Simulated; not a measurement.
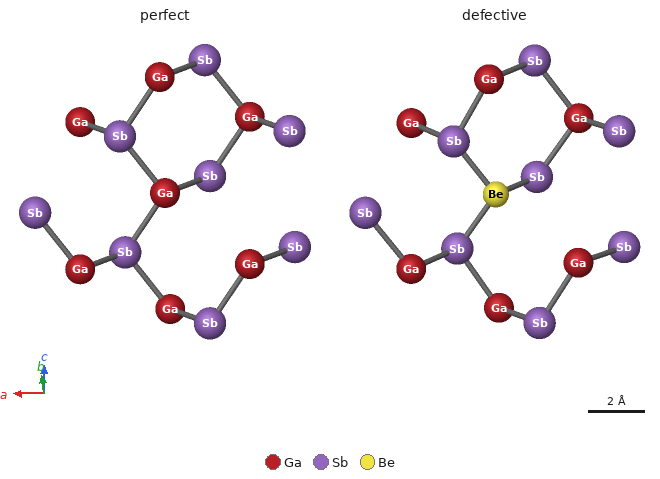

Left: perfect GaSb. Right: the same region with one point defect, after relaxing the atoms in a supercell of 64 sites. A ball-and-stick model of the atoms within 5.4 Å of one point, in a slice 4.2 Å thick across the line of sight, seen from a free direction.

Level of theory: DFT, PBEsol, PAW, plane waves. Settings: plane-wave cutoff 420 eV; k-point mesh 1 × 1 × 1; mesh shifted by (0.25, 0.25, 0.25); no spin polarisation. Fermi-Dirac smearing of 0.01 eV. A uniform background neutralises the charged cell. The axes drawn are those of the host's conventional cell.

What kind of defect was made?

A gallium atom is replaced by beryllium.

The charge state of the cell is −1.

How does the lattice respond?

In the host the Ga atom has 4 Sb at 2.65 Å; the Be atom ends with 4 Sb at 2.46 to 2.48 Å. Of the host's atoms, an antimony atom moves furthest from its site, by 0.23 Å. The Be atom itself moves 0.06 Å from where it was put.

Limits of the set-up: the cell is charged, on a uniform background, and energies carry no finite-size correction.

The PBEsol relaxation behind this (64 atoms in its input) took 8.7 s (wall time) on one NVIDIA GB300 GPU, with 8 threads of Arm Neoverse V2. Launch command: `dft run in.yaml --threads 8 --pin off --max-ram 118750MiB --runs-dir r --events-out ev --progress --plain --backend cuda --devices 0,`. The machine was shared, so the time is rough. The program was a development build.
